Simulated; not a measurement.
# CaMn2As2 (P-3m1): equation of state, part 4 of 4

Aim: the bulk modulus of CaMn2As2 (P-3m1) from energies at several volumes around the relaxed one, with shape and atoms relaxed at each.

DFT PBE, scalar-relativistic, plane waves, PAW. The steps go on from the part before.

### 5 Scaling the volume by 1.040

The input, input.yaml:

```yaml
crystal:
  lattice:
    - [4.2094344231, 0.0, 0.0]
    - [-2.1047172115, 3.645477146, 0.0]
    - [0.0, 0.0, 7.0482777695]
  atoms:
    - { symbol: Ca, position: [0.0, 0.0, -1.185e-07] }
    - { symbol: Mn, position: [0.3333333333, 0.6666666667, 0.6136096838], spin: 3.9 }
    - { symbol: Mn, position: [0.6666666667, 0.3333333333, 0.3863903955], spin: -3.9 }
    - { symbol: As, position: [0.6666666667, 0.3333333333, 0.7361048496] }
    - { symbol: As, position: [0.3333333333, 0.6666666667, 0.2638951896] }
basis:
  ecutwfc: 420
  ecutrho_ratio: 4
kpoints:
  mp_grid: { grid: [12, 12, 6] }
hamiltonian:
  xc: pbe
scf:
  occupations: { method: gaussian, width: 0.05 }
output:
  forces: true
  stress: true
  eigenvalues: true
  populations: true
magnetization:
  spin_polarized: true
relax:
  f_tol: 0.01
  max_steps: 40
  cell: { stress_tol: 0.1, fix: [volume] }
```

Launch:

```sh
$ dft run input.yaml --threads 4 --pin off --max-ram 10240MiB --backend cpu --events-out ev --progress --plain --runs-dir out
```

The log of the run:

```text
Warning: RAYON_NUM_THREADS=4 ignored (pool sized by the plan → 4); use --threads N
Engine: dft, x86_64-unknown-linux-gnu
Pseudopotentials: kind: paw
Pseudopotential: Ca, paw, valence charge 10, recommended cutoff 420 eV (normal), Ca.paw
Pseudopotential: Mn, paw, valence charge 15, recommended cutoff 420 eV (normal), Mn.paw
Pseudopotential: As, paw, valence charge 15, recommended cutoff 420 eV (normal), As.paw
Functional definition: PBE
  parameter kappa = 0.804
  parameter beta = 0.06672455060314922
  exchange = pbe_x(kappa = kappa, mu = beta*pi^2/3)
  correlation = pbe_c(beta = beta)
Crystal: 5 atoms, lattice volume = 108.159 Å³
Basis set: ecut = 420 eV, 2081 PW (Γ), exchange–correlation on 60×60×96 points (8 copies of the dense FFT grid, shifted against one another)
Bands: 47, of which v1, the nominal top of the filled ones, is band 35 counted from 1 (34 counted from 0)
Symmetry: 6 space group operations
Space group: P3m1 (ITA 156), of the structure as read, at distance tolerance 4.8e-5 Å
Magnetic group: BNS 164.87 (UNI 1317), of the structure as read, at distance tolerance 4.8e-5 Å
k-points: 100 of 864 (time reversal used)
Non-local potential: Ca, projectors of the file, l = 0: 3, l = 1: 2, l = 2: 2
Non-local potential: Mn, projectors of the file, l = 0: 3, l = 1: 2, l = 2: 3, l = 3: 1
Non-local potential: As, projectors of the file, l = 0: 2, l = 1: 2, l = 2: 3, l = 3: 1
PAW form: soft (Blöchl's): semilocal exchange-correlation on the pseudo side does not see the compensation charge
PAW one-centre angular grid: Ca, 110 points (default); XC on 64 Gauss nodes
PAW one-centre angular grid: Mn, 590 points (default); XC on 64 Gauss nodes
PAW one-centre angular grid: As, 590 points (default); XC on 64 Gauss nodes
Initial density: superposition of atomic densities (chi_scale 0.1, normalization cell, long waves kept (reshape's long-wave potential 0.08 eV rms))
Starting moments: Σ|m| = 7.8 μB on 2 of 5 sites
Starting magnetic order: antiferromagnet; an inversion exchanges its spin sublattices: spin-degenerate at every k-point
Initial wavefunctions: pseudopotential atomic-orbital guess
Functional: x = pbe(κ = 0.804, μ = 0.2195149727645171), c = pbe(β = 0.06672455060314922)
SCF iter   1: F=—  HF=-19329.508553 eV  |F-HF|=—  |Δ(HF+E_count)|=         —  Δρ=2.94e-2 (↑2.94e-2 ↓2.94e-2)  dr2=4.41e0  dr2_m=2.02e-1  M=0.000 μB ∫|m|=8.181 μB  β_m=0.30  ethr=3.10e-3  ⟨swp⟩=7.4  Hψ=39701  notcnv=0  defer=22
Mixer restart at iter 1: flushing history
preconditioner: auto → Kerker (q_TF=auto, 2.537 Å⁻¹)  [metal: Δε(μ)=0.005 eV  Ē_g=6.029 eV  σ=0.050 eV  W_gap=0.06  n_scr=34 (ndim 8)  ℏωp=18.2 eV  f_vac=0.000  D(μ)=1.81/eV (n_scr^D=8)]
spin=Collinear: Kerker preconditioning applied to the charge; magnetization (m = ρ↑ − ρ↓) channel mixes plain (no charge-response kernel on spin).
SCF iter   2: F=—  HF=-19329.544850 eV  |F-HF|=—  |Δ(HF+E_count)|=   3.63e-2  Δρ=1.88e-2 (↑1.88e-2 ↓1.88e-2)  dr2=2.14e0  dr2_m=7.30e-2  M=0.000 μB ∫|m|=8.196 μB  β_m=0.54  ethr=3.10e-3  ⟨swp⟩=2.1  Hψ=12173  notcnv=0  defer=1234
SCF iter   3: F=—  HF=-19329.644348 eV  |F-HF|=—  |Δ(HF+E_count)|=   9.95e-2  Δρ=6.46e-3 (↑6.46e-3 ↓6.46e-3)  dr2=2.51e-1  dr2_m=2.25e-3  M=-0.000 μB ∫|m|=8.239 μB  β_m=0.61  ethr=3.05e-3  ⟨swp⟩=2.4  Hψ=13971  notcnv=0  defer=1234
SCF iter   4: F=—  HF=-19329.662714 eV  |F-HF|=—  |Δ(HF+E_count)|=         —  Δρ=4.34e-3 (↑4.34e-3 ↓4.33e-3)  dr2=4.82e-2  dr2_m=9.35e-3  M=-0.000 μB ∫|m|=8.212 μB  β_m=0.61  ethr=3.59e-4  ⟨swp⟩=2.7  Hψ=14329  notcnv=0  defer=1274
Mixer restart at iter 4: flushing history
SCF iter   5: F=—  HF=-19329.656360 eV  |F-HF|=—  |Δ(HF+E_count)|=   6.35e-3  Δρ=1.82e-3 (↑1.81e-3 ↓1.82e-3)  dr2=2.65e-2  dr2_m=4.67e-4  M=-0.000 μB ∫|m|=8.228 μB  β_m=0.77  ethr=6.89e-5  ⟨swp⟩=2.1  Hψ=12431  notcnv=0  defer=1290
SCF iter   6: F=—  HF=-19329.655632 eV  |F-HF|=—  |Δ(HF+E_count)|=   7.28e-4  Δρ=1.93e-3 (↑1.93e-3 ↓1.92e-3)  dr2=1.43e-2  dr2_m=5.94e-4  M=-0.000 μB ∫|m|=8.232 μB  β_m=0.73  ethr=3.78e-5  ⟨swp⟩=2.0  Hψ=12476  notcnv=0  defer=1290
SCF iter   7: F=—  HF=-19329.655143 eV  |F-HF|=—  |Δ(HF+E_count)|=   4.89e-4  Δρ=6.46e-4 (↑6.46e-4 ↓6.45e-4)  dr2=2.42e-3  dr2_m=2.31e-4  M=0.000 μB ∫|m|=8.248 μB  β_m=0.86  ethr=2.05e-5  ⟨swp⟩=2.4  Hψ=16966  notcnv=0  defer=1290
SCF iter   8: F=—  HF=-19329.655397 eV  |F-HF|=—  |Δ(HF+E_count)|=   2.54e-4  Δρ=2.66e-4 (↑2.66e-4 ↓2.66e-4)  dr2=2.65e-4  dr2_m=2.93e-5  M=-0.000 μB ∫|m|=8.248 μB  β_m=0.93  ethr=3.45e-6  ⟨swp⟩=2.0  Hψ=11698  notcnv=0  defer=1290
SCF iter   9: F=—  HF=-19329.655500 eV  |F-HF|=—  |Δ(HF+E_count)|=   1.03e-4  Δρ=7.25e-5 (↑7.07e-5 ↓7.25e-5)  dr2=3.72e-5  dr2_m=2.44e-6  M=0.000 μB ∫|m|=8.245 μB  β_m=0.97  ethr=3.78e-7  ⟨swp⟩=2.0  Hψ=11602  notcnv=0  defer=1290
SCF iter  10: F=—  HF=-19329.655524 eV  |F-HF|=—  |Δ(HF+E_count)|=   2.41e-5  Δρ=4.75e-5 (↑4.70e-5 ↓4.75e-5)  dr2=1.37e-5  dr2_m=4.81e-7  M=-0.000 μB ∫|m|=8.244 μB  β_m=0.88  ethr=5.32e-8  ⟨swp⟩=2.0  Hψ=14602  notcnv=0  defer=1290
SCF iter  11: F=—  HF=-19329.655524 eV  |F-HF|=—  |Δ(HF+E_count)|=   4.37e-7  Δρ=2.51e-5 (↑2.36e-5 ↓2.51e-5)  dr2=3.77e-6  dr2_m=1.52e-8  M=0.000 μB ∫|m|=8.244 μB  β_m=0.89  ethr=1.96e-8  ⟨swp⟩=2.0  Hψ=14468  notcnv=0  defer=1290
SCF iter  12: F=—  HF=-19329.655524 eV  |F-HF|=—  |Δ(HF+E_count)|=   2.03e-8  Δρ=7.34e-6 (↑7.34e-6 ↓5.79e-6)  dr2=2.50e-7  dr2_m=4.24e-9  M=-0.000 μB ∫|m|=8.244 μB  β_m=0.95  ethr=5.39e-9  ⟨swp⟩=2.0  Hψ=14601  notcnv=0  defer=1290
SCF iter  13: F=—  HF=-19329.655524 eV  |F-HF|=—  |Δ(HF+E_count)|=   1.05e-7  Δρ=6.62e-6 (↑6.62e-6 ↓5.00e-6)  dr2=1.01e-7  dr2_m=5.25e-9  M=0.000 μB ∫|m|=8.244 μB  β_m=0.82  ethr=3.58e-10  ⟨swp⟩=2.0  Hψ=15713  notcnv=0  defer=1290
SCF iter  14: F=—  HF=-19329.655524 eV  |F-HF|=—  |Δ(HF+E_count)|=   2.26e-9  Δρ=2.50e-6 (↑2.21e-6 ↓2.50e-6)  dr2=1.97e-8  dr2_m=8.47e-10  M=-0.000 μB ∫|m|=8.244 μB  β_m=0.77  ethr=1.44e-10  ⟨swp⟩=2.0  Hψ=16027  notcnv=0  defer=1290
SCF iter  15: F=-19329.655524 eV  HF=-19329.655524 eV  |F-HF|=4.74e-9  |Δ(HF+E_count)|=   6.02e-9  Δρ=1.18e-6 (↑1.06e-6 ↓1.18e-6)  dr2=7.22e-9  dr2_m=4.99e-11  M=0.000 μB ∫|m|=8.244 μB  ethr=2.81e-11  ⟨swp⟩=8.4  Hψ=39407  notcnv=0
SCF 1 converged in 15 iterations: F = -19329.655524 eV  dr2 = 7.22e-9
relax step   1: F+E_penalty+E_count = -19329.65552395 eV  Δ(F+E_penalty+E_count) = +0.000e0 eV  max|allowed force component| = 5.446e-2 eV/Å  Δτ_max = 0.0000 Å  P = -1.960 GPa  Ω = 108.159 Å³  fix = [volume]  reactions: volume -1.960 GPa  (15 SCF iters, dr2 threshold 1.00e-7 eV, accepted)
[... 16 lines left out ...]
relax step   2: F+E_penalty+E_count = -19329.65585611 eV  Δ(F+E_penalty+E_count) = -3.322e-4 eV  max|allowed force component| = 1.055e-2 eV/Å  Δτ_max = 0.0050 Å  P = -1.925 GPa  Ω = 108.159 Å³  fix = [volume]  reactions: volume -1.925 GPa  (7 SCF iters, dr2 threshold 1.85e-7 eV, accepted)
[... 11 lines left out ...]
relax step   3: F+E_penalty+E_count = -19329.65587561 eV  Δ(F+E_penalty+E_count) = -1.950e-5 eV  max|allowed force component| = 5.516e-4 eV/Å  Δτ_max = 0.0008 Å  P = -1.916 GPa  Ω = 108.159 Å³  energy of the carried Pulay correction = +4.033e-17 eV  fix = [volume]  reactions: volume -1.916 GPa  (7 SCF iters, dr2 threshold 6.96e-9 eV, accepted)
[... 11 lines left out ...]
relax step   4: F+E_penalty+E_count = -19329.65587954 eV  Δ(F+E_penalty+E_count) = -3.927e-6 eV  max|allowed force component| = 5.565e-4 eV/Å  Δτ_max = 0.0000 Å  P = -1.916 GPa  Ω = 108.159 Å³  fix = [volume]  reactions: volume -1.916 GPa  stress off target by 1.23e-3 GPa on what of the cell is left free  SCF on the basis re-selected at this cell (its energy is not comparable with the rows above)  (5 SCF iters)
basis re-selected at this cell: Δ(F+E_penalty+E_count) = -3.927e-6 eV, ΔP = -0.000 GPa vs the last step (what re-selecting the basis moved, of the pressure what is left beyond the Pulay correction that the steps carried, after the strain that the cell walked since its last selection, with what the two solves' SCF thresholds leave and, on support functions, any second-order correction that the steps lacked; it is no measure of the basis error at this ecutwfc). This SCF's stress stands 1.23e-3 GPa from its target on what of the cell is left free (relax.cell.stress_tol is 1.00e-1 GPa) and its largest allowed force component is 5.56e-4 eV/Å (relax.f_tol is 1.00e-2 eV/Å): within both
SCF converged after 5 iterations
Magnetization: -0.0000 μB (35.0000 up, 35.0000 down)
Absolute magnetization: 8.2319 μB (∫|ρ↑−ρ↓|, with the PAW one-centre terms)
Spin contamination: 4.0850 ħ² per cell (⟨S²⟩ above its minimum at these occupations)
Per-site moments (μB) at R_I (Å): [(1.0213427182962606e-8, 1.2638623083350273), (3.5870341832700454, 1.0138830500393712), (-3.5870340189882657, 1.0138828343292032), (-0.0010661144633628652, 1.0138828343292032), (0.0010661870912547255, 1.0138830500393712)]
Free energy (F): -19329.655880 eV
Harris-Foulkes:  -19329.655880 eV  (|F-HF|=1.38e-10)
Internal energy: -19329.655127 eV  (E = F + TS)
E sigma→0 (E₀):  -19329.655503 eV
Entropy (-TS):   -0.000752 eV (-0.150 meV/atom)
Fermi energy:    10.143747 eV
--- Per-component energies (eV) ---
  E_band       = -1215.734154
  E_kinetic    = 1087.288319
  E_local      = -9716.136803  (includes V_loc(G=0)·N_el)
  E_nonlocal   = -780.878732
  E_hartree    = 4511.673383
  E_xc         = -520.211819
  E_vxc        = -616.972959  (∫ρ·V_xc dr)
  E_paw        = -7138.360273  (= ΣΔE_a)
  E_vpaw       = -212.381643  (= ΣTr[D̂ρ^β])
  E_aug_tail   = -0.000010  (compensation charges beyond the density's cutoff)
  E_ewald      = -6773.029193
  E_smearing   = -0.000752  (= −TS)
  E_closure    = -0.000000  (closes the sum)
  Σ components = -19329.655880   (vs F -19329.655880, Δ=0.00e0)
--- Forces (eV/Å), atoms counted from 1 ---
  atom   1  Ca    -0.00000000     0.00000000     0.00000313
  atom   2  Mn     0.00000000     0.00000000    -0.00055646
  atom   3  Mn    -0.00000000    -0.00000000     0.00055105
  atom   4  As    -0.00000000    -0.00000000     0.00007818
  atom   5  As    -0.00000000     0.00000000    -0.00007590
  max |Σ_I F_I| component: 1.66e-9 eV/Å
--- Stress (GPa, compression-positive) ---
       -1.916241       0.000000       0.000000
        0.000000      -1.916241       0.000000
        0.000000       0.000000      -1.914395
  P = ⅓ Tr σ = -1.9156 GPa (-19.156 kbar)
--- Band table (eV; the first three rows and the last of 200) ---
  k-point 0 ↑: bands = ["-71.3141", "-67.3251", "-40.1300", "-40.1300", "-39.9313", "-36.1925", "-36.1290", "-36.1290", "-31.2614", "-25.0899", "-25.0899", "-25.0861", "-25.0843", "-25.0843", "-25.0734", "-25.0730", "-25.0730", "-25.0715", "-25.0715", "-12.2967", "-12.2575", "-12.2575", "-1.6768", "-0.7106", "5.2137", "6.2677", "6.2677", "6.6229", "6.9780", "6.9780", "8.2236", "8.2236", "9.4140", "10.2085", "10.2085", "10.9752", "10.9752", "11.5463", "12.0110", "12.5454", "12.5738", "12.5738", "13.0028", "13.0028", "13.4943", "13.9882", "13.9882"]
[... 3 lines left out ...]
--- Relaxed structure (3 steps of the walk, 3 accepted, 1 SCFs on fresh bases) ---
  F+E_penalty+E_count = -19329.65587954 eV   max|allowed force component| = 5.565e-4 eV/Å   (the final SCF, on the basis selected at the relaxed cell)
  cell:  # Å, volume = 108.1586 Å³
    - [4.210184483751565, -2.8872646124975586e-11, -2.775287464961897e-20]
    - [-2.105092241850778, 3.6461267175623635, 1.3876437324815402e-20]
    - [-4.6469418399384506e-20, 3.301122419048958e-31, 7.045766637365823]
  atoms:
    - { symbol: Ca, position: [1.5186619992570604e-24, -5.841503646820122e-35, -9.399171691887945e-8] }
    - { symbol: Mn, position: [0.3333333333333333, 0.6666666666666667, 0.6135745028105384] }
    - { symbol: Mn, position: [0.6666666666666667, 0.33333333333333337, 0.3864255812951028] }
    - { symbol: As, position: [0.6666666666666667, 0.33333333333333337, 0.7352730391653416] }
    - { symbol: As, position: [0.3333333333333333, 0.6666666666666667, 0.26472697072073387] }
--- Löwdin populations: 5 sites ---
  site symbol       q [e]    m [muB]
     0     Ca      8.4282    -0.0000
     1     Mn     14.2321     3.9438
     2     Mn     14.2321    -3.9438
     3     As     16.2184     0.0366
     4     As     16.2184    -0.0366
  spilling = 0.009584 (of n_electrons = 70.000000)
```

It took 54 s on 4 threads of Intel Xeon 6975P-C (Granite Rapids), shared host; peak memory 1 GiB.

The steps of the relaxation:

| step | energy from step 1 (meV/atom) | largest force component (eV/Å) | pressure (GPa) | volume (Å³/atom) |
| --- | --- | --- | --- | --- |
| 1 | 0.0 | 0.054 | -1.96 | 21.632 |
| 2 | -0.1 | 0.011 | -1.92 | 21.632 |
| 3 | -0.1 | 0.001 | -1.92 | 21.632 |
| 4 | -0.1 | 0.001 | -1.92 | 21.632 |

Step 1 is the start. Step 4 repeats the geometry before it on a plane-wave basis chosen anew for the final cell, which leaves the energy as it was.

Result: volume 21.632 Å³/atom, pressure -1.92 GPa, metallic, moments in the atoms' spheres Mn 3.59, -3.59 μB.

### 6 Energy and pressure against volume

Energies have the smearing extrapolated to zero and count from the lowest point.

| volume (Å³/atom) | energy (meV/atom) | pressure (GPa) | gap (eV) | moment of atom 2 (μB) |
| --- | --- | --- | --- | --- |
| 19.968 | 5.93 | 2.32 | metal | 3.37 |
| 20.384 | 1.47 | 1.11 | metal | 3.43 |
| 20.800 | 0.00 | 0.01 | metal | 3.49 |
| 21.216 | 1.26 | -1.00 | metal | 3.54 |
| 21.632 | 5.03 | -1.92 | metal | 3.59 |

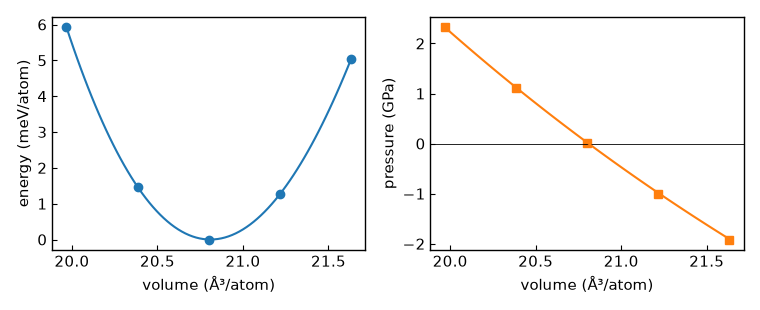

Energy and pressure against volume; lines are the Birch–Murnaghan fit to the energies.

### 7 Summary of results

What follows sums up all 4 parts.

| quantity | value |
| --- | --- |
| V0 | 20.809 Å³/atom |
| B0 | 53 GPa |
| B0′ | 3.4 |
| scatter of the fit | 0.000 meV/atom |

The fitted minimum lies at 20.81 Å³/atom, and the bulk modulus is 53 GPa. One per cent of compression takes about 0.53 GPa. The moment on atom 2 grows from 3.37 to 3.59 μB on expansion. These are values at 0 K without zero-point motion.
